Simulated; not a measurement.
Saddle-point search, with input and output: AlNH₄Cl₂ (part 2 of 2)

Continued. System: AlNH₄Cl₂, multiplicity 3. Method: UKS PBE0-D4/def2-SVP. The run did not end well. The settings of this run were made unusual or wrong on purpose.

Geometry of the input (Å):
```
Al -0.6663  -0.1654  0.4751
H  -0.2439  1.5824  0.4660
Cl -2.4683  -0.2666  -0.4524
Cl -0.3202  -0.7692  2.3816
H  0.4448  1.0501  -0.1499
N  0.7929  -0.3458  -0.6624
H  0.7441  -0.4286  -1.6710
H  1.7170  -0.6568  -0.3870
```

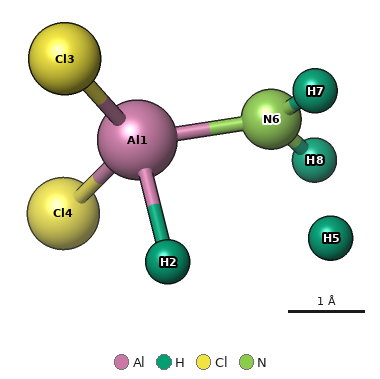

*The geometry at step 16 of the log (ball-and-stick view, seen at a tilt; atoms are numbered from 1 in the order of the input).*

**Trajectory as extended XYZ, continued**
```
8
Properties=species:S:1:pos:R:3:forces:R:3 step=2 energy=-33171.48026
Al   -0.6687   -0.1551    0.4788   -0.9049   0.8208   0.8331
H    -0.2596    1.5827    0.4779   -0.8296  -0.3775   0.5590
Cl   -2.4926   -0.2791   -0.4693   -0.8180  -0.3782  -0.7106
Cl   -0.3133   -0.7890    2.4059    0.3742  -0.6561   0.8613
H     0.5098    1.0711   -0.1952    1.8464   3.3159  -0.8028
N     0.7728   -0.3832   -0.6539    0.1736  -3.4012  -0.7369
H     0.7354   -0.4087   -1.6694   -0.1843   0.3994  -0.3512
H     1.7163   -0.6386   -0.3748    0.3427   0.2769   0.3481
8
Properties=species:S:1:pos:R:3:forces:R:3 step=3 energy=-33172.59620
Al   -0.6525   -0.1271    0.4715    0.0186   0.8031   0.1303
H    -0.4036    1.6225    0.5934   -0.6306  -0.3254   0.4169
Cl   -2.4771   -0.2892   -0.4960   -0.6080  -0.1896  -0.3707
Cl   -0.2854   -0.8018    2.3955    0.1448  -0.3650   0.6214
H     0.6418    1.2010   -0.2707    0.9981   1.8347  -0.4231
N     0.7632   -0.5072   -0.6690   -0.0490  -2.1443  -0.3452
H     0.6949   -0.4292   -1.6882    0.2220   0.1560   0.1941
H     1.7187   -0.6688   -0.3367   -0.0960   0.2305  -0.2237
8
Properties=species:S:1:pos:R:3:forces:R:3 step=4 energy=-33172.73576
Al   -0.6536   -0.1345    0.4710   -0.0830   0.6232   0.1740
H    -0.4152    1.6233    0.6024   -0.5068  -0.3390   0.3210
Cl   -2.4875   -0.2967   -0.4999   -0.4468  -0.1303  -0.2446
Cl   -0.2859   -0.8116    2.4047    0.0818  -0.2538   0.4525
H     0.6931    1.2068   -0.3083    0.8511   1.6660  -0.3428
N     0.7503   -0.5283   -0.6630   -0.1080  -1.8271  -0.2430
H     0.6907   -0.4105   -1.6750    0.1896   0.1113   0.0512
H     1.7082   -0.6484   -0.3318    0.0220   0.1498  -0.1682
8
Properties=species:S:1:pos:R:3:forces:R:3 step=6 energy=-33172.90234
Al   -0.6632   -0.1665    0.4726   -0.1644   0.4443   0.2035
H    -0.4313    1.6226    0.6144   -0.3106  -0.4104   0.1605
Cl   -2.5061   -0.3076   -0.5020   -0.3109  -0.0642  -0.1083
Cl   -0.2911   -0.8255    2.4202    0.0030  -0.1377   0.3056
H     0.7913    1.2169   -0.3806    0.6333   1.4026  -0.2265
N     0.7280   -0.5575   -0.6513    0.0633  -1.2689  -0.2748
H     0.6798   -0.3728   -1.6553    0.1615  -0.0098   0.1266
H     1.6927   -0.6095   -0.3181   -0.0751   0.0441  -0.1866
8
Properties=species:S:1:pos:R:3:forces:R:3 step=7 energy=-33172.95182
Al   -0.6706   -0.1882    0.4744   -0.1148   0.3909   0.1562
H    -0.4362    1.6205    0.6177   -0.2354  -0.4459   0.0976
Cl   -2.5157   -0.3117   -0.5012   -0.2777  -0.0497  -0.0676
Cl   -0.2953   -0.8308    2.4282   -0.0235  -0.1092   0.2675
H     0.8390    1.2213   -0.4158    0.5497   1.3066  -0.1810
N     0.7223   -0.5652   -0.6484   -0.1269  -1.0613  -0.0910
H     0.6738   -0.3550   -1.6435    0.1630  -0.0260  -0.0271
H     1.6829   -0.5907   -0.3114    0.0656  -0.0054  -0.1547
8
Properties=species:S:1:pos:R:3:forces:R:3 step=8 energy=-33172.98831
Al   -0.6796   -0.2197    0.4755   -0.1591   0.3781   0.1877
H    -0.4367    1.6155    0.6172   -0.1816  -0.4783   0.0513
Cl   -2.5295   -0.3141   -0.4986   -0.2266  -0.0457  -0.0216
Cl   -0.3022   -0.8347    2.4400   -0.0518  -0.0867   0.2091
H     0.8866    1.2296   -0.4503    0.4989   1.2117  -0.1601
N     0.7137   -0.5655   -0.6418    0.0885  -0.8392  -0.2283
H     0.6692   -0.3375   -1.6374    0.1455  -0.1004   0.1574
H     1.6786   -0.5733   -0.3047   -0.1137  -0.0395  -0.1955
8
Properties=species:S:1:pos:R:3:forces:R:3 step=9 energy=-33173.21973
Al   -0.6852   -0.2316    0.4777   -0.2358   0.5152   0.2698
H    -0.4662    1.5822    0.6333   -0.0244  -0.5316  -0.0768
Cl   -2.5438   -0.3232   -0.4859   -0.2087  -0.0819  -0.0312
Cl   -0.3197   -0.8432    2.4484   -0.0436  -0.1207   0.1866
H     0.9746    1.4058   -0.4851    0.2752   0.5029  -0.1179
N     0.7013   -0.6109   -0.6405    0.1827  -0.1468  -0.1679
H     0.6714   -0.3730   -1.6314    0.0261  -0.0680  -0.0310
H     1.6677   -0.6060   -0.3163    0.0286  -0.0690  -0.0316
8
Properties=species:S:1:pos:R:3:forces:R:3 step=10 energy=-33173.22982
Al   -0.6953   -0.2596    0.4803   -0.1331   0.4880   0.1899
H    -0.4653    1.5700    0.6305    0.0046  -0.5252  -0.0975
Cl   -2.5576   -0.3261   -0.4792   -0.1783  -0.0876  -0.0109
Cl   -0.3305   -0.8466    2.4591   -0.0560  -0.1163   0.1515
H     1.0180    1.4059   -0.5180    0.2435   0.5070  -0.0935
N     0.7017   -0.6008   -0.6384   -0.1024  -0.1401  -0.0205
H     0.6666   -0.3548   -1.6248    0.0498  -0.0560  -0.1085
H     1.6626   -0.5879   -0.3095    0.1718  -0.0696  -0.0105
8
Properties=species:S:1:pos:R:3:forces:R:3 step=11 energy=-33173.23654
Al   -0.7037   -0.2883    0.4816   -0.1366   0.4787   0.1875
H    -0.4640    1.5578    0.6274    0.0249  -0.5057  -0.1093
Cl   -2.5710   -0.3290   -0.4719   -0.1431  -0.0925   0.0120
Cl   -0.3417   -0.8500    2.4693   -0.0671  -0.1103   0.1108
H     1.0610    1.4060   -0.5506    0.2184   0.5049  -0.0749
N     0.6971   -0.5904   -0.6343    0.0401  -0.1159   0.0009
H     0.6622   -0.3364   -1.6193    0.0481  -0.0769  -0.0633
H     1.6602   -0.5696   -0.3022    0.0152  -0.0822  -0.0637
8
Properties=species:S:1:pos:R:3:forces:R:3 step=13 energy=-33173.23971
Al   -0.7203   -0.3474    0.4836   -0.0922   0.4943   0.1556
H    -0.4607    1.5359    0.6211    0.0499  -0.4580  -0.1197
Cl   -2.5957   -0.3358   -0.4551   -0.0986  -0.1107   0.0346
Cl   -0.3659   -0.8569    2.4869   -0.0786  -0.1157   0.0600
H     1.1469    1.4062   -0.6156    0.1768   0.4977  -0.0449
N     0.6905   -0.5679   -0.6253    0.0028  -0.1016   0.0418
H     0.6537   -0.3005   -1.6061    0.0422  -0.1003  -0.0599
H     1.6515   -0.5336   -0.2895   -0.0024  -0.1059  -0.0674
8
Properties=species:S:1:pos:R:3:forces:R:3 step=14 energy=-33173.23676
Al   -0.7280   -0.3767    0.4842   -0.0769   0.5221   0.1535
H    -0.4590    1.5263    0.6182    0.0555  -0.4378  -0.1204
Cl   -2.6073   -0.3399   -0.4460   -0.0797  -0.1222   0.0397
Cl   -0.3785   -0.8606    2.4946   -0.0817  -0.1222   0.0392
H     1.1897    1.4062   -0.6480    0.1602   0.4934  -0.0333
N     0.6874   -0.5566   -0.6195   -0.0650  -0.0816  -0.0527
H     0.6494   -0.2827   -1.6000    0.0392  -0.1347   0.0178
H     1.6463   -0.5160   -0.2834    0.0485  -0.1170  -0.0438
8
Properties=species:S:1:pos:R:3:forces:R:3 step=15 energy=-33173.23110
Al   -0.7354   -0.4053    0.4847   -0.0634   0.5662   0.1462
H    -0.4574    1.5172    0.6155    0.0576  -0.4254  -0.1197
Cl   -2.6185   -0.3444   -0.4366   -0.0626  -0.1353   0.0440
Cl   -0.3913   -0.8647    2.5019   -0.0812  -0.1313   0.0181
H     1.2327    1.4062   -0.6806    0.1463   0.4897  -0.0234
N     0.6829   -0.5447   -0.6156    0.0005  -0.1050   0.0616
H     0.6451   -0.2655   -1.5925    0.0290  -0.1253  -0.0604
H     1.6421   -0.4985   -0.2768   -0.0261  -0.1336  -0.0664
8
Properties=species:S:1:pos:R:3:forces:R:3 step=16 energy=-33173.22382
Al   -0.7424   -0.4319    0.4852   -0.0560   0.6162   0.1556
H    -0.4562    1.5082    0.6130    0.0583  -0.4168  -0.1187
Cl   -2.6290   -0.3497   -0.4270   -0.0479  -0.1488   0.0425
Cl   -0.4044   -0.8693    2.5082   -0.0802  -0.1418   0.0029
H     1.2757    1.4062   -0.7132    0.1350   0.4869  -0.0156
N     0.6795   -0.5335   -0.6091   -0.0847  -0.0856  -0.0774
H     0.6404   -0.2483   -1.5865    0.0260  -0.1675   0.0426
H     1.6364   -0.4816   -0.2707    0.0496  -0.1427  -0.0318
8
Properties=species:S:1:pos:R:3:forces:R:3 step=17 energy=-33173.21493
Al   -0.7492   -0.4571    0.4860   -0.0465   0.6717   0.1509
H    -0.4552    1.4994    0.6108    0.0581  -0.4099  -0.1173
Cl   -2.6391   -0.3555   -0.4172   -0.0371  -0.1629   0.0406
Cl   -0.4175   -0.8744    2.5141   -0.0749  -0.1544  -0.0112
H     1.3188    1.4062   -0.7459    0.1268   0.4846  -0.0095
N     0.6744   -0.5219   -0.6054    0.0128  -0.1260   0.0873
H     0.6358   -0.2319   -1.5784    0.0135  -0.1434  -0.0761
H     1.6322   -0.4647   -0.2639   -0.0526  -0.1597  -0.0646
8
Properties=species:S:1:pos:R:3:forces:R:3 step=18 energy=-33173.20559
Al   -0.7557   -0.4799    0.4867   -0.0437   0.7220   0.1660
H    -0.4546    1.4905    0.6088    0.0579  -0.4013  -0.1157
Cl   -2.6487   -0.3621   -0.4074   -0.0272  -0.1764   0.0336
Cl   -0.4306   -0.8801    2.5193   -0.0709  -0.1670  -0.0203
H     1.3622    1.4063   -0.7787    0.1211   0.4818  -0.0061
N     0.6709   -0.5112   -0.5984   -0.1002  -0.1023  -0.0960
H     0.6308   -0.2151   -1.5726    0.0119  -0.1931   0.0572
H     1.6259   -0.4483   -0.2577    0.0510  -0.1637  -0.0186
8
Properties=species:S:1:pos:R:3:forces:R:3 step=20 energy=-33173.18658
Al   -0.7680   -0.5202    0.4888   -0.0393   0.8172   0.1798
H    -0.4541    1.4735    0.6055    0.0575  -0.3845  -0.1125
Cl   -2.6669   -0.3771   -0.3880   -0.0171  -0.2019   0.0163
Cl   -0.4568   -0.8931    2.5283   -0.0561  -0.1937  -0.0312
H     1.4493    1.4067   -0.8447    0.1179   0.4733  -0.0052
N     0.6616   -0.4903   -0.5875   -0.1058  -0.1228  -0.1030
H     0.6203   -0.1831   -1.5583   -0.0028  -0.2091   0.0623
H     1.6147   -0.4162   -0.2442    0.0456  -0.1784  -0.0065
8
Properties=species:S:1:pos:R:3:forces:R:3 step=21 energy=-33173.17792
Al   -0.7739   -0.5377    0.4903   -0.0399   0.8614   0.1786
H    -0.4543    1.4654    0.6042    0.0571  -0.3777  -0.1110
Cl   -2.6755   -0.3856   -0.3786   -0.0165  -0.2134   0.0071
Cl   -0.4696   -0.9006    2.5323   -0.0455  -0.2070  -0.0333
H     1.4930    1.4069   -0.8778    0.1199   0.4666  -0.0074
N     0.6555   -0.4800   -0.5839    0.0274  -0.1694   0.0956
H     0.6148   -0.1679   -1.5496   -0.0176  -0.1676  -0.0804
H     1.6100   -0.4004   -0.2369   -0.0849  -0.1929  -0.0491
8
Properties=species:S:1:pos:R:3:forces:R:3 step=22 energy=-33173.17062
Al   -0.7795   -0.5532    0.4917   -0.0429   0.8981   0.1968
H    -0.4547    1.4576    0.6032    0.0565  -0.3723  -0.1097
Cl   -2.6838   -0.3947   -0.3694   -0.0147  -0.2232  -0.0059
Cl   -0.4822   -0.9086    2.5358   -0.0380  -0.2188  -0.0326
H     1.5369    1.4071   -0.9110    0.1230   0.4578  -0.0118
N     0.6517   -0.4710   -0.5766   -0.1049  -0.1397  -0.1046
H     0.6090   -0.1521   -1.5434   -0.0174  -0.2159   0.0620
H     1.6027   -0.3851   -0.2303    0.0384  -0.1859   0.0057
8
Properties=species:S:1:pos:R:3:forces:R:3 step=23 energy=-33173.16466
Al   -0.7850   -0.5672    0.4934   -0.0483   0.9347   0.1980
H    -0.4553    1.4501    0.6024    0.0558  -0.3693  -0.1086
Cl   -2.6919   -0.4043   -0.3605   -0.0169  -0.2321  -0.0165
Cl   -0.4946   -0.9172    2.5391   -0.0266  -0.2303  -0.0312
H     1.5808    1.4073   -0.9443    0.1278   0.4470  -0.0168
N     0.6453   -0.4615   -0.5729    0.0309  -0.1814   0.0886
H     0.6031   -0.1373   -1.5346   -0.0320  -0.1704  -0.0767
H     1.5976   -0.3698   -0.2227   -0.0908  -0.1983  -0.0368
8
Properties=species:S:1:pos:R:3:forces:R:3 step=24 energy=-33173.16056
Al   -0.7904   -0.5795    0.4952   -0.0536   0.9640   0.2164
H    -0.4562    1.4430    0.6019    0.0548  -0.3681  -0.1077
Cl   -2.6997   -0.4145   -0.3520   -0.0172  -0.2393  -0.0301
Cl   -0.5066   -0.9263    2.5421   -0.0185  -0.2402  -0.0278
H     1.6248    1.4073   -0.9776    0.1328   0.4343  -0.0234
N     0.6414   -0.4531   -0.5657   -0.0992  -0.1498  -0.1026
H     0.5968   -0.1219   -1.5281   -0.0306  -0.2145   0.0579
H     1.5899   -0.3548   -0.2159    0.0315  -0.1864   0.0174
8
Properties=species:S:1:pos:R:3:forces:R:3 step=25 energy=-33173.15822
Al   -0.7957   -0.5904    0.4974   -0.0627   0.9930   0.2195
H    -0.4573    1.4360    0.6015    0.0537  -0.3691  -0.1071
Cl   -2.7073   -0.4251   -0.3438   -0.0207  -0.2456  -0.0410
Cl   -0.5183   -0.9359    2.5450   -0.0068  -0.2494  -0.0243
H     1.6688    1.4072   -1.0110    0.1385   0.4196  -0.0298
N     0.6349   -0.4444   -0.5619    0.0327  -0.1849   0.0785
H     0.5905   -0.1075   -1.5192   -0.0439  -0.1670  -0.0720
H     1.5844   -0.3398   -0.2080   -0.0908  -0.1967  -0.0238
8
Properties=species:S:1:pos:R:3:forces:R:3 step=27 energy=-33173.15942
Al   -0.8061   -0.6080    0.5021   -0.0808   1.0375   0.2415
H    -0.4600    1.4228    0.6014    0.0507  -0.3765  -0.1062
Cl   -2.7220   -0.4476   -0.3286   -0.0257  -0.2541  -0.0650
Cl   -0.5407   -0.9564    2.5501    0.0127  -0.2637  -0.0155
H     1.7567    1.4061   -1.0778    0.1486   0.3850  -0.0435
N     0.6244   -0.4282   -0.5510    0.0333  -0.1805   0.0676
H     0.5772   -0.0782   -1.5035   -0.0524  -0.1585  -0.0670
H     1.5706   -0.3105   -0.1928   -0.0864  -0.1892  -0.0119
8
Properties=species:S:1:pos:R:3:forces:R:3 step=28 energy=-33173.16287
Al   -0.8112   -0.6149    0.5046   -0.0883   1.0540   0.2578
H    -0.4617    1.4165    0.6016    0.0488  -0.3825  -0.1059
Cl   -2.7291   -0.4593   -0.3216   -0.0271  -0.2566  -0.0775
Cl   -0.5514   -0.9673    2.5525    0.0209  -0.2691  -0.0106
H     1.8005    1.4051   -1.1112    0.1523   0.3656  -0.0503
N     0.6203   -0.4206   -0.5441   -0.0802  -0.1481  -0.0914
H     0.5702   -0.0632   -1.4965   -0.0480  -0.1929   0.0430
H     1.5625   -0.2960   -0.1853    0.0216  -0.1705   0.0349
8
Properties=species:S:1:pos:R:3:forces:R:3 step=29 energy=-33173.16798
Al   -0.8163   -0.6209    0.5075   -0.1008   1.0703   0.2628
H    -0.4636    1.4103    0.6020    0.0467  -0.3897  -0.1057
Cl   -2.7360   -0.4713   -0.3150   -0.0301  -0.2584  -0.0872
Cl   -0.5617   -0.9785    2.5548    0.0316  -0.2736  -0.0066
H     1.8443    1.4036   -1.1446    0.1555   0.3451  -0.0559
N     0.6140   -0.4126   -0.5402    0.0332  -0.1699   0.0574
H     0.5632   -0.0491   -1.4875   -0.0571  -0.1464  -0.0626
H     1.5563   -0.2814   -0.1770   -0.0791  -0.1774  -0.0023
8
Properties=species:S:1:pos:R:3:forces:R:3 step=30 energy=-33173.17475
Al   -0.8214   -0.6258    0.5104   -0.1084   1.0821   0.2776
H    -0.4657    1.4042    0.6026    0.0443  -0.3980  -0.1054
Cl   -2.7428   -0.4837   -0.3087   -0.0308  -0.2590  -0.0985
Cl   -0.5717   -0.9900    2.5569    0.0394  -0.2768  -0.0024
H     1.8879    1.4017   -1.1780    0.1570   0.3239  -0.0612
N     0.6099   -0.4051   -0.5336   -0.0700  -0.1385  -0.0846
H     0.5559   -0.0342   -1.4803   -0.0510  -0.1766   0.0350
H     1.5481   -0.2670   -0.1693    0.0196  -0.1570   0.0395
```

**What the run reported**

- outcome: not converged
- hardware: 4 threads of Arm Neoverse V1, 23 GiB of memory available, shared host
- wall time: 2.3 min (CPU time 8.6 min)
- peak memory: 0.47 GiB

**What went wrong**

The input was spoiled on purpose: wrong multiplicity. The run did not converge: “the saddle search did not converge after 30 steps: max|allowed force component| = 1.08e0 eV/Å (threshold 5.0e-2). At the last step the curvature along the mode is +0.029 eV/Å² (extrapolated from the last rotation, not read by a force call), not resolved as negative, so the search is still climbing. That curvature's residual is 9.26e-1 eV/Å² …” Its last values aren't those of a finished run.
